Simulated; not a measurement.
## 2H-LaI2 monolayer in a perpendicular field

Aim: how the 2H-LaI2 monolayer screens a field along its normal, and what the field does to its bands. A positive field points along +c.

Main program and level: unnamed code; plane-wave DFT, PBE-D3(BJ), built-in PAW (set soft_1); PAW set soft_1.

## 1. The structure

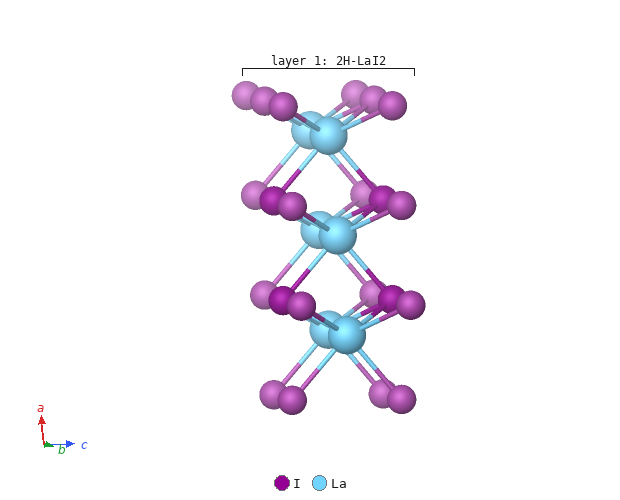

The starting structure, seen from the side, with the c axis across the page (iodine purple, lanthanum blue). 2×1×1 cells are drawn. Some periodic images of atoms are drawn too.

The cell holds 3 atoms: 2 I and 1 La. Cell: a = 4.442 Å, b = 4.442 Å, c = 39.793 Å, α = 90.0°, β = 90.0°, γ = 120.0°. Vacuum lies along c.

As a file:

```cif
data_structure
_symmetry_space_group_name_H-M 'P 1'
_symmetry_Int_Tables_number 1
_cell_length_a 4.4419
_cell_length_b 4.4419
_cell_length_c 39.7926
_cell_angle_alpha 90.000
_cell_angle_beta 90.000
_cell_angle_gamma 120.000
_cell_volume 679.95
loop_
_atom_site_label
_atom_site_type_symbol
_atom_site_fract_x
_atom_site_fract_y
_atom_site_fract_z
_atom_site_occupancy
I1 I 0.33333 0.66667 0.44481 1
La2 La 0.00000 0.00000 0.50000 1
I3 I 0.33333 0.66667 0.55519 1
```

## 2. Relaxing the slab

The starting cell is a guess, so the in-plane lattice and the atoms are relaxed first, with the slab cut off from its images along the normal.

Contents of input.yaml:

```yaml
crystal:
  lattice:
    - [4.441932, 0.0, 0.0]
    - [-2.220966, 3.8468259539, 0.0]
    - [0.0, 0.0, 39.7926448909]
  atoms:
    - { symbol: I, position: [0.3333333333, 0.6666666667, 0.444805819] }
    - { symbol: La, position: [0.0, 0.0, 0.5], spin: 1.0 }
    - { symbol: I, position: [0.3333333333, 0.6666666667, 0.555194181] }
  periodic: [true, true, false]
magnetization:
  spin_polarized: true
kpoints:
  mp_grid: { grid: [12, 12, 1] }
hamiltonian:
  xc: pbe
  dispersion: d3bj
  pseudopotentials: { kind: paw, paw: { folder: soft_1 } }
scf:
  occupations: { method: fermi_dirac, width: 0.05 }
  convergence: { dr2_threshold: 1.0e-09 }
relax:
  f_tol: 0.004
  max_steps: 90
  cell: {}
output:
  write_potential: true
  write_density: true
  volumetric_format: npy
```

Launch:

```sh
dft run input.yaml --threads 4 --pin off --max-ram 6144MiB --backend cpu --events-out ev --progress --plain --runs-dir out
```

Numbers of over 12 decimals in the logs are rounded to 6 here.

Log:

```text
Warning: relax.cell: scf.convergence.dr2_threshold = 1e-9 eV is looser than the 1.44823831939e-10 eV advised for a relaxation that steers and ends on the stress (1e-10 eV for each atom of the cell: 3, times the square of relax.cell.stress_2d_tol = 0.05 N/m over 14.4 Å (the atoms' height at the walk's start and 5 Å past either face), 3.474e-2 GPa, over a crystal's default 0.05). What an SCF threshold leaves in a stress goes as its square root, and in the free energy as the threshold itself, and one threshold admits the most on a small cell: [figures from the program's tests cut] Set scf.convergence.dr2_threshold to 1.44823831939e-10 eV or tighter. [rest of the remark cut]
Engine: dft, aarch64-unknown-linux-gnu
Pseudopotentials: kind: paw
Pseudopotential: I, paw, valence charge 17, recommended cutoff 420 eV (normal), soft_1/I.paw
Pseudopotential: La, paw, valence charge 11, recommended cutoff 420 eV (normal), soft_1/La.paw
Functional definition: PBE
  parameter kappa = 0.804
  parameter beta = 0.066725
  exchange = pbe_x(kappa = kappa, mu = beta*pi^2/3)
  correlation = pbe_c(beta = beta)
Crystal: 3 atoms, lattice volume = 679.950 Å³
Basis set: ecut = 420 eV, 13375 PW (Γ), exchange–correlation on 60×60×540 points (8 copies of the dense FFT grid, shifted against one another)
Bands: 28, of which v1, the nominal top of the filled ones, is band 23 counted from 1 (22 counted from 0)
Symmetry: 12 space group operations
Space group: P-6m2 (ITA 187), of the structure as read, at distance tolerance 8.8e-5 Å
Magnetic group: BNS 187.209 (UNI 1439), of the structure as read, at distance tolerance 8.8e-5 Å
k-points: 19 of 144 (time reversal used)
Non-local potential: I, projectors of the file, l = 0: 2, l = 1: 2, l = 2: 2, l = 3: 1
Non-local potential: La, projectors of the file, l = 0: 3, l = 1: 2, l = 2: 2, l = 3: 3
PAW form: soft (Blöchl's): semilocal exchange-correlation on the pseudo side does not see the compensation charge
PAW one-centre angular grid: I, 590 points (default); XC on 64 Gauss nodes
PAW one-centre angular grid: La, 590 points (default); XC on 64 Gauss nodes
Initial density: superposition of atomic densities (neutral atoms: chi_scale 0, normalization atom)
Starting moments: Σ|m| = 1 μB on 1 of 3 sites
Initial wavefunctions: pseudopotential atomic-orbital guess
Functional: x = pbe(κ = 0.804, μ = 0.219515), c = pbe(β = 0.066725)
iter 1 solved again at ethr=1.39e-3 eV; its pass at ethr=3.10e-3 eV (dr2=6.25e-1 eV) is discarded
SCF iter   1: F=—  HF=-21281.125621 eV  |F-HF|=—  |Δ(HF+E_count)|=         —  Δρ=3.85e-3 (↑3.85e-3 ↓3.23e-3)  dr2=6.14e-1  dr2_m=2.62e-2  M=0.858 μB ∫|m|=0.893 μB  β_m=0.30  ethr=1.39e-3  ⟨swp⟩=1.7  Hψ=6908  notcnv=0
Mixer restart at iter 1: flushing history
preconditioner: auto → LDOS  [metal: Δε(μ)=0.030 eV  Ē_g=4.255 eV  σ=0.050 eV  W_gap=0.15  n_scr=62 (ndim 8)  ℏωp=5.1 eV  f_vac=0.784  D(μ)=2.04/eV (n_scr^D=8)]
spin=Collinear: LDOS preconditioning applied to the charge; magnetization (m = ρ↑ − ρ↓) channel mixes plain (no charge-response kernel on spin).
SCF iter   2: F=—  HF=-21281.098845 eV  |F-HF|=—  |Δ(HF+E_count)|=   2.68e-2  Δρ=2.59e-3 (↑2.59e-3 ↓2.04e-3)  dr2=1.25e-1  dr2_m=1.42e-2  M=0.940 μB ∫|m|=0.968 μB  β_m=0.43  ethr=1.36e-3  ⟨swp⟩=3.4  Hψ=1902  notcnv=0
SCF iter   3: F=—  HF=-21281.171233 eV  |F-HF|=—  |Δ(HF+E_count)|=         —  Δρ=1.15e-3 (↑1.15e-3 ↓9.13e-4)  dr2=1.35e-2  dr2_m=3.32e-3  M=0.992 μB ∫|m|=1.022 μB  β_m=0.43  ethr=2.78e-4  ⟨swp⟩=5.3  Hψ=2224  notcnv=0  defer=3
SCF iter   4: F=—  HF=-21281.189633 eV  |F-HF|=—  |Δ(HF+E_count)|=   1.84e-2  Δρ=6.77e-4 (↑6.77e-4 ↓4.78e-4)  dr2=4.04e-3  dr2_m=1.12e-3  M=0.997 μB ∫|m|=1.029 μB  β_m=0.66  ethr=2.99e-5  ⟨swp⟩=2.9  Hψ=1922  notcnv=0
SCF iter   5: F=—  HF=-21281.198084 eV  |F-HF|=—  |Δ(HF+E_count)|=   8.45e-3  Δρ=1.11e-4 (↑1.11e-4 ↓9.33e-5)  dr2=3.50e-4  dr2_m=1.11e-5  M=0.998 μB ∫|m|=1.030 μB  β_m=0.83  ethr=8.99e-6  ⟨swp⟩=3.6  Hψ=2346  notcnv=0
SCF iter   6: F=—  HF=-21281.197526 eV  |F-HF|=—  |Δ(HF+E_count)|=   5.58e-4  Δρ=5.18e-5 (↑5.18e-5 ↓4.45e-5)  dr2=6.05e-5  dr2_m=6.34e-7  M=0.999 μB ∫|m|=1.030 μB  β_m=0.72  ethr=7.77e-7  ⟨swp⟩=3.7  Hψ=2269  notcnv=0
SCF iter   7: F=—  HF=-21281.197508 eV  |F-HF|=—  |Δ(HF+E_count)|=   1.83e-5  Δρ=1.28e-5 (↑1.28e-5 ↓1.04e-5)  dr2=1.61e-6  dr2_m=1.87e-7  M=0.999 μB ∫|m|=1.030 μB  β_m=0.82  ethr=1.34e-7  ⟨swp⟩=3.4  Hψ=2285  notcnv=0
SCF iter   8: F=—  HF=-21281.197509 eV  |F-HF|=—  |Δ(HF+E_count)|=   5.81e-7  Δρ=4.07e-6 (↑3.35e-6 ↓4.07e-6)  dr2=9.65e-7  dr2_m=1.25e-8  M=0.999 μB ∫|m|=1.030 μB  β_m=0.71  ethr=3.57e-9  ⟨swp⟩=3.0  Hψ=2205  notcnv=0
SCF iter   9: F=—  HF=-21281.197509 eV  |F-HF|=—  |Δ(HF+E_count)|=   1.73e-7  Δρ=1.39e-6 (↑1.39e-6 ↓9.32e-7)  dr2=1.98e-8  dr2_m=5.33e-9  M=0.999 μB ∫|m|=1.030 μB  β_m=0.81  ethr=2.14e-9  ⟨swp⟩=3.4  Hψ=1966  notcnv=0
SCF iter  10: F=—  HF=-21281.197509 eV  |F-HF|=—  |Δ(HF+E_count)|=   3.31e-8  Δρ=1.75e-7 (↑1.75e-7 ↓1.63e-7)  dr2=8.18e-10  dr2_m=8.86e-11  M=0.999 μB ∫|m|=1.030 μB  β_m=0.76  ethr=4.40e-11  ⟨swp⟩=4.1  Hψ=2560  notcnv=0
SCF iter  11: F=-21281.197509 eV  HF=-21281.197509 eV  |F-HF|=5.46e-10  |Δ(HF+E_count)|=  9.42e-10  Δρ=7.23e-8 (↑7.05e-8 ↓7.23e-8)  dr2=4.44e-11  dr2_m=1.96e-11  M=0.999 μB ∫|m|=1.030 μB  ethr=1.82e-12  ⟨swp⟩=8.2  Hψ=7567  notcnv=0
SCF 1 converged in 11 iterations: F = -21281.197509 eV  dr2 = 4.44e-11
  greatest PAW one-centre occupation: 0.999 electrons in one spin orbital (limit 2), on the I atom at site 2 (counted from 0), in its partial waves of l = 2
relax step   1: F+E_penalty+E_count = -21281.19750856 eV  Δ(F+E_penalty+E_count) = +0.000e0 eV  max|allowed force component| = 5.983e-1 eV/Å  Δτ_max = 0.0000 Å  P = -2.408 N/m  Ω = 679.950 Å³  fix = [c, alpha, beta]  reactions: c +0.000 N/m  (11 SCF iters, accepted)
Crystal: 3 atoms, lattice volume = 661.731 Å³
Basis set: ecut = 420 eV, 13003 PW (Γ), exchange–correlation on 60×60×540 points (8 copies of the dense FFT grid, shifted against one another)
Initial density: handed on by an earlier stage of this run
Starting moments: Σ|m| = 1 μB on 1 of 3 sites; this step starts from the density that it was given
Initial wavefunctions: those handed on with the density
iter 1 solved again at ethr=3.75e-4 eV; its pass at ethr=3.10e-3 eV (dr2=1.69e-1 eV) is discarded
SCF iter   1: F=—  HF=-21281.353894 eV  |F-HF|=—  |Δ(HF+E_count)|=         —  Δρ=1.22e-3 (↑1.22e-3 ↓1.22e-3)  dr2=1.67e-1  dr2_m=1.45e-4  M=0.997 μB ∫|m|=1.030 μB  β_m=0.30  ethr=3.75e-4  ⟨swp⟩=2.0  Hψ=9024  notcnv=0
[...]
SCF iter   5: F=—  HF=-21281.352664 eV  |F-HF|=—  |Δ(HF+E_count)|=   4.88e-6  Δρ=5.65e-6 (↑5.65e-6 ↓4.60e-6)  dr2=8.48e-7  dr2_m=1.88e-8  M=0.997 μB ∫|m|=1.030 μB  β_m=0.78  ethr=1.82e-8  ⟨swp⟩=3.6  Hψ=2388  notcnv=0
SCF iter   6: F=—  HF=-21281.352664 eV  |F-HF|=—  |Δ(HF+E_count)|=   2.59e-7  Δρ=1.11e-6 (↑1.03e-6 ↓1.11e-6)  dr2=3.01e-8  dr2_m=7.40e-10  M=0.997 μB ∫|m|=1.030 μB  β_m=0.76  ethr=1.88e-9  ⟨swp⟩=3.2  Hψ=2181  notcnv=0
SCF iter   7: F=—  HF=-21281.352665 eV  |F-HF|=—  |Δ(HF+E_count)|=   1.22e-7  Δρ=3.46e-7 (↑3.46e-7 ↓3.10e-7)  dr2=3.24e-9  dr2_m=1.29e-10  M=0.997 μB ∫|m|=1.030 μB  β_m=0.88  ethr=6.68e-11  ⟨swp⟩=3.3  Hψ=2284  notcnv=0
SCF iter   8: F=-21281.352665 eV  HF=-21281.352665 eV  |F-HF|=7.21e-9  |Δ(HF+E_count)|=   4.83e-8  Δρ=1.34e-7 (↑1.34e-7 ↓9.93e-8)  dr2=2.43e-10  dr2_m=8.57e-12  M=0.997 μB ∫|m|=1.030 μB  ethr=2.22e-12  ⟨swp⟩=9.2  Hψ=8429  notcnv=0
SCF 3 converged in 8 iterations: F = -21281.352665 eV  dr2 = 2.43e-10
relax step   3: F+E_penalty+E_count = -21281.35266461 eV  Δ(F+E_penalty+E_count) = -2.443e-2 eV  max|allowed force component| = 7.333e-2 eV/Å  Δτ_max = 0.0195 Å  P = -0.488 N/m  Ω = 643.103 Å³  energy of the carried Pulay correction = +3.575e-4 eV  fix = [c, alpha, beta]  reactions: c +0.000 N/m  (8 SCF iters, accepted)
[...]
relax step   4: F+E_penalty+E_count = -21281.36475427 eV  Δ(F+E_penalty+E_count) = -1.209e-2 eV  max|allowed force component| = 7.053e-3 eV/Å  Δτ_max = 0.0513 Å  P = +0.056 N/m  Ω = 619.178 Å³  energy of the carried Pulay correction = +6.005e-4 eV  fix = [c, alpha, beta]  reactions: c +0.000 N/m  (8 SCF iters, accepted)
[...]
relax step   5: F+E_penalty+E_count = -21281.36486096 eV  Δ(F+E_penalty+E_count) = -1.067e-4 eV  max|allowed force component| = 4.390e-5 eV/Å  Δτ_max = 0.0049 Å  P = -0.004 N/m  Ω = 621.528 Å³  energy of the carried Pulay correction = +5.762e-4 eV  fix = [c, alpha, beta]  reactions: c +0.000 N/m  (7 SCF iters, accepted)
Initial wavefunctions: pseudopotential atomic-orbital guess (no wavefunctions were taken with the density)
iter 1 solved again at ethr=1.10e-7 eV; its pass at ethr=3.10e-3 eV (dr2=4.97e-5 eV) is discarded
SCF iter   1: F=—  HF=-21281.364382 eV  |F-HF|=—  |Δ(HF+E_count)|=         —  Δρ=1.29e-5 (↑1.24e-5 ↓1.29e-5)  dr2=8.10e-7  dr2_m=6.00e-9  M=0.997 μB ∫|m|=1.030 μB  β_m=0.65  ethr=1.10e-7  ⟨swp⟩=7.7  Hψ=11257  notcnv=0
preconditioner: auto → Resta (q_TF=auto, 1.761 Å⁻¹)  ε∞=2.3  [insulator: Δε(μ)=0.358 eV  Ē_g=4.637 eV  σ=0.050 eV  W_gap=0.93  n_scr=52 (ndim 8)  ℏωp=5.4 eV  f_vac=0.790  D(μ)=0.06/eV (n_scr^D=0)  ε∞_Penn≈2.3  vacuum switching on, ρ_ref=1.6e-3 e/Å³]
spin=Collinear: Resta preconditioning applied to the charge; magnetization (m = ρ↑ − ρ↓) channel mixes plain (no charge-response kernel on spin).
SCF iter   2: F=—  HF=-21281.364231 eV  |F-HF|=—  |Δ(HF+E_count)|=   1.51e-4  Δρ=4.29e-6 (↑4.14e-6 ↓4.29e-6)  dr2=8.40e-8  dr2_m=9.00e-10  M=0.997 μB ∫|m|=1.030 μB  β_m=0.56  ethr=1.80e-9  ⟨swp⟩=3.2  Hψ=2239  notcnv=0
SCF iter   3: F=—  HF=-21281.364232 eV  |F-HF|=—  |Δ(HF+E_count)|=   3.08e-7  Δρ=1.41e-6 (↑1.38e-6 ↓1.41e-6)  dr2=1.87e-8  dr2_m=1.36e-10  M=0.997 μB ∫|m|=1.030 μB  β_m=0.59  ethr=1.87e-10  ⟨swp⟩=3.8  Hψ=2311  notcnv=0
SCF iter   4: F=—  HF=-21281.364232 eV  |F-HF|=—  |Δ(HF+E_count)|=   3.54e-8  Δρ=4.37e-7 (↑4.37e-7 ↓3.82e-7)  dr2=2.29e-9  dr2_m=3.95e-11  M=0.997 μB ∫|m|=1.030 μB  β_m=0.61  ethr=4.15e-11  ⟨swp⟩=3.0  Hψ=1787  notcnv=0
SCF iter   5: F=-21281.364232 eV  HF=-21281.364232 eV  |F-HF|=1.46e-10  |Δ(HF+E_count)|=   2.50e-9  Δρ=8.59e-8 (↑8.59e-8 ↓7.56e-8)  dr2=1.30e-10  dr2_m=1.71e-12  M=0.997 μB ∫|m|=1.030 μB  ethr=2.22e-12  ⟨swp⟩=9.9  Hψ=8484  notcnv=0
SCF 6 converged in 5 iterations: F = -21281.364232 eV  dr2 = 1.30e-10
relax step   6: F+E_penalty+E_count = -21281.36423178 eV  Δ(F+E_penalty+E_count) = +6.292e-4 eV  max|allowed force component| = 4.620e-5 eV/Å  Δτ_max = 0.0000 Å  P = -0.004 N/m  Ω = 621.528 Å³  fix = [c, alpha, beta]  reactions: c +0.000 N/m  stress off target by 3.75e-3 N/m on what of the cell is left free  SCF on the basis re-selected at this cell (its energy is not comparable with the rows above)  (5 SCF iters)
basis re-selected at this cell: Δ(F+E_penalty+E_count) = +6.292e-4 eV, ΔP = +0.000 N/m vs the last step (what re-selecting the basis moved, of the pressure what is left beyond the Pulay correction that the steps carried, after the strain that the cell walked since its last selection, with what the two solves' SCF thresholds leave and, on support functions, any second-order correction that the steps lacked; it is no m [...]
WARN: The output density's exchange-correlation potential varies sharply where the density is thin. Do not read a vacuum level from v_tot or v_xc, or from such a field of the output density. On a cell that repeats whose density bears no net charge and no dipole along the vacuum's axis use v_es (v_loc + v_h of the components); under efield.dipole_correction with no amplitude use v_es + v_field, which holds any externa [...]
SCF converged after 5 iterations
Magnetization: 0.9969 μB (22.9985 up, 22.0015 down)
Absolute magnetization: 1.0303 μB (∫|ρ↑−ρ↓|, with the PAW one-centre terms)
Spin contamination: 0.0033 ħ² per cell (⟨S²⟩ above its minimum at these occupations)
Per-site moments (μB) at R_I (Å): [(0.010905, 1.338813), (0.379203, 1.338813), (0.010905, 1.338813)]
Free energy (F): -21281.364232 eV
Harris-Foulkes:  -21281.364232 eV  (|F-HF|=1.46e-10)
Internal energy: -21281.363362 eV  (E = F + TS)
E sigma→0 (E₀):  -21281.363797 eV
Entropy (-TS):   -0.000870 eV (-0.290 meV/atom)
Fermi energy:    -3.778976 eV
--- Per-component energies (eV) ---
  E_band       = -1366.350314
  E_kinetic    = 504.000593
  E_local      = -95502.168843  (includes V_loc(G=0)·N_el)
  E_nonlocal   = 319.302700
  E_hartree    = 47205.977063
  E_xc         = -358.675403
  E_vxc        = -367.088816  (∫ρ·V_xc dr)
  E_paw        = -14985.345409  (= ΣΔE_a)
  E_vpaw       = -732.344839  (= ΣTr[D̂ρ^β])
  E_aug_tail   = -0.004964  (compensation charges beyond the density's cutoff)
  E_ewald      = 41536.298025
  E_disp       = -0.747123  (pairwise vdW)
  E_smearing   = -0.000870  (= −TS)
  E_closure    = 0.000000  (closes the sum)
  Σ components = -21281.364232   (vs F -21281.364232, Δ=0.00e0)
--- Forces (eV/Å), atoms counted from 1 ---
  atom   1  I     -0.00000000    -0.00000000    -0.00004620
  atom   2  La    -0.00000000    -0.00000000     0.00000000
  atom   3  I     -0.00000000    -0.00000000     0.00004620
  max |Σ_I F_I| component: 3.52e-16 eV/Å
--- 2D stress c σ (N/m, compression-positive) ---
       -0.003754       0.000000       0.000000
        0.000000      -0.003754       0.000000
        0.000000       0.000000       0.000000
  P = ½ c Tr σ = -0.0038 N/m
--- Band table (eV; the first three rows and the last of 38) ---
  k-point 0 ↑: bands = [... 19 lower, -6.9352, -6.7978, -6.7978, -4.0515, -3.2658, -2.8687, -2.8687, -2.7179, ... 1 higher]
  k-point 1 ↑: bands = [... 19 lower, -6.9298, -6.8549, -6.8532, -4.0739, -3.1901, -2.8930, -2.8928, -2.7415, ... 1 higher]
  k-point 2 ↑: bands = [... 19 lower, -7.0004, -6.9958, -6.9203, -4.1835, -3.1233, -2.9283, -2.8497, -2.7892, ... 1 higher]
  k-point 18 ↓: bands = [... 19 lower, -7.8405, -7.5768, -7.4659, -2.9445, -2.8298, -2.7701, -2.7145, -2.5960, ... 1 higher]
  the weakly bound empty levels are not read free of the cell's end (no_gap_told)
--- Relaxed structure (5 steps of the walk, 5 accepted, 1 SCFs on fresh bases) ---
  F+E_penalty+E_count = -21281.36423178 eV   max|allowed force component| = 4.620e-5 eV/Å   (the final SCF, on the basis selected at the relaxed cell)
  cell:  # Å, volume = 621.5276 Å³
    - [4.246817, 0, 0.0]
    - [-2.123408, 3.677851, 0.0]
    - [0.0, 0.0, 39.7926448909]
  atoms:
    - { symbol: I, position: [0.333333, 0.666667, 0.446560] }
    - { symbol: La, position: [0, -2.878355989888598e-17, 0.5] }
    - { symbol: I, position: [0.333333, 0.666667, 0.553440] }
```

The job ended after 2.1 min (4 threads of Arm Neoverse V1, shared host; peak memory 1.3 GiB; 8.3 min of CPU time).

Relaxation path:

| step | energy less that of the first step (eV) | largest force component (eV/Å) | volume (Å³) |
| --- | --- | --- | --- |
| 1 | 0.0000 | 0.5983 | 679.95 |
| 2 | -0.1307 | 0.0419 | 661.73 |
| 3 | -0.1552 | 0.0733 | 643.10 |
| 4 | -0.1672 | 0.0071 | 619.18 |
| 5 | -0.1674 | 0.0000 | 621.53 |
| 6* | -0.1667 | 0.0000 | 621.53 |

Relaxation steps marked * repeat the geometry before them on a plane-wave basis chosen anew for their cell, so energy and pressure can jump there.

Forces are held to the 12 operations that the run works with; a distortion that breaks them can't arise in this run.

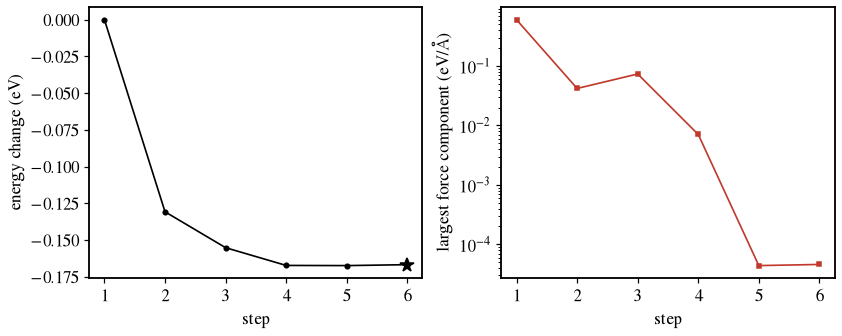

Energy and largest force along the relaxation. Stars mark steps on a basis chosen anew.

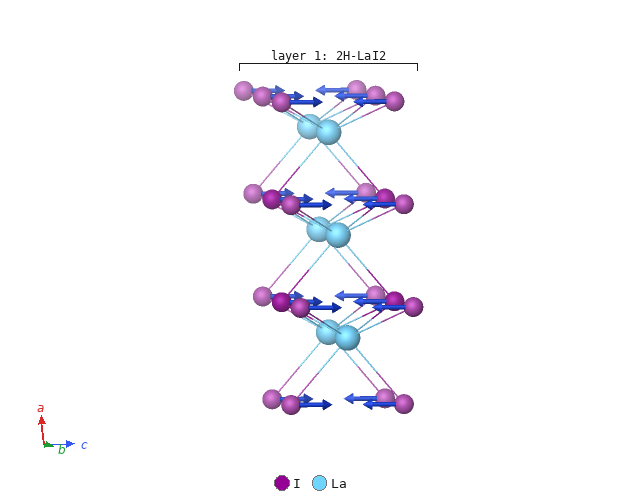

Displacements in the relaxation, exaggerated, measured against the changing cell; the longest in the cell stands for 0.07 Å. 2×1×1 cells are drawn. Some periodic images of atoms are drawn too.

| cell as run | before | after | change |
| --- | --- | --- | --- |
| a (Å) | 4.442 | 4.247 | -4.4 % |
| b (Å) | 4.442 | 4.247 | -4.4 % |

The atoms that moved most (Å, along periodic axes as changes of fractional coordinates times the final cell, across vacuum about the mean position):

| atom | dx | dy | dz | length |
| --- | --- | --- | --- | --- |
| I3 | 0.000 | 0.000 | -0.070 | 0.070 |
| I1 | 0.000 | 0.000 | 0.070 | 0.070 |

Final coordinates:

```xyz
3
Lattice="4.2468 0.0000 0.0000 -2.1234 3.6779 0.0000 0.0000 0.0000 39.7926" Properties=species:S:1:pos:R:3
I     0.0000    2.4519   17.7698
La    0.0000    0.0000   19.8963
I     0.0000    2.4519   22.0229
```

This step gave:

* energy at zero smearing: -21281.3638 eV
* total moment: 0.9969 μB
* site moments: 0.01090, 0.3792, 0.01090 μB

Site moment by atom:

| atom | site moment (μB) |
| --- | --- |
| I1 | 0.011 |
| La2 | 0.379 |
| I3 | 0.011 |

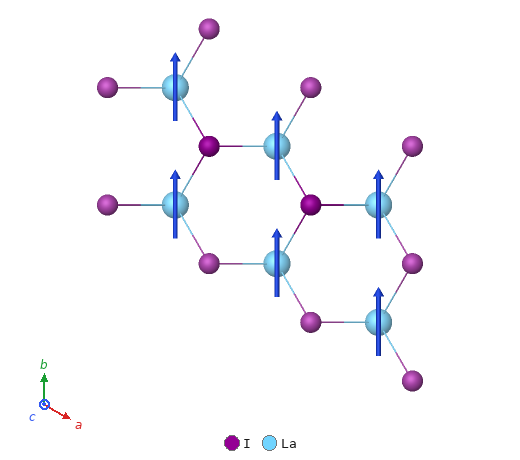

Site moment as arrows, the longest 0.379 μB. Up and down stand for the sign. Arrows give size and sign along the axis of quantisation, drawn up and down the page. 2×1×1 cells are drawn. Some periodic images of atoms are drawn too.

The lattice constant a goes from 4.442 to 4.247 Å.

[end of part 1 of 3]

[Logs are printed without paths, hosts, clocks, repeated set-up lines and the standing remarks that a program may print on its own settings, such as how far it seeks lower states.]

[Hosts, paths, dates, database ids (printed as entryN), source tags and the programs' standing remarks are cut or masked in the printed files.]

[Maps of the electrostatic potential energy from the program leave out the sawtooth potential of an applied field or a dipole correction, so their vacuum need not be flat; planar profiles and work functions include it.]
